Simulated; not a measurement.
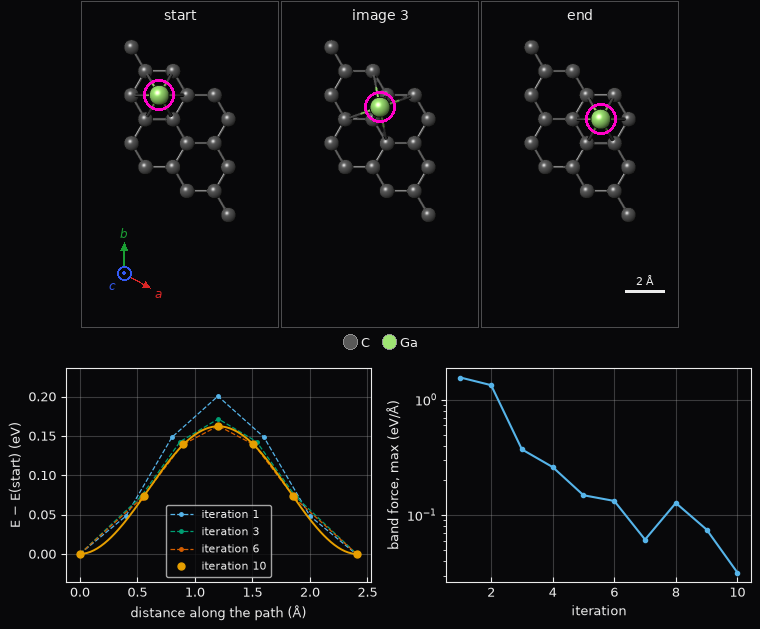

A search for the minimum-energy path of Ga on graphene monolayer (19 atoms in the cell) by the nudged elastic band. Images are numbered from 0 (start) to 6 (end). The plot follows the band through its iterations. A ball-and-stick model of the simulation cell, with the vacuum cut short (origin moved), seen along the c axis. The moving atom is ringed, with any periodic copies. Bonds to atoms that aren't drawn are left out.

These are results of an electronic-structure code, DFT PBE, scalar-relativistic, plane waves, PAW, not measurements. Settings: plane-wave cutoff 420 eV; k-point mesh 2 × 2 × 1; Gaussian smearing 0.05 eV; spin collinear; 5 movable images; climbing image; force threshold 0.05 eV/Å; iteration limit 51; optimiser L-BFGS; starting path by straight interpolation.

Question: How did the profile develop, and is the result final?

Answer: The run is converged, with reservations. The band converged in 10 iterations. The largest component of the band force went from 1.6 to 0.032 eV/Å. The climbing image converged on the top of the path. A check of its curvatures didn't confirm a first-order saddle. The first iteration put the highest image at 0.200 eV. The barrier is about 0.162 eV in both directions, with image 3 at the top; the ends have the same energy.

Limits of the set-up: the k-point mesh may be coarse for a cell with partly filled bands; the periodic images lie only 7.4 Å apart, so the values are limited by the cell's size.

Cost: 4 min on 2 threads of INTEL(R) XEON(R) PLATINUM 8581C CPU @ 2.10GHz (Emerald Rapids) (shared host), peak memory 1.8 GiB.
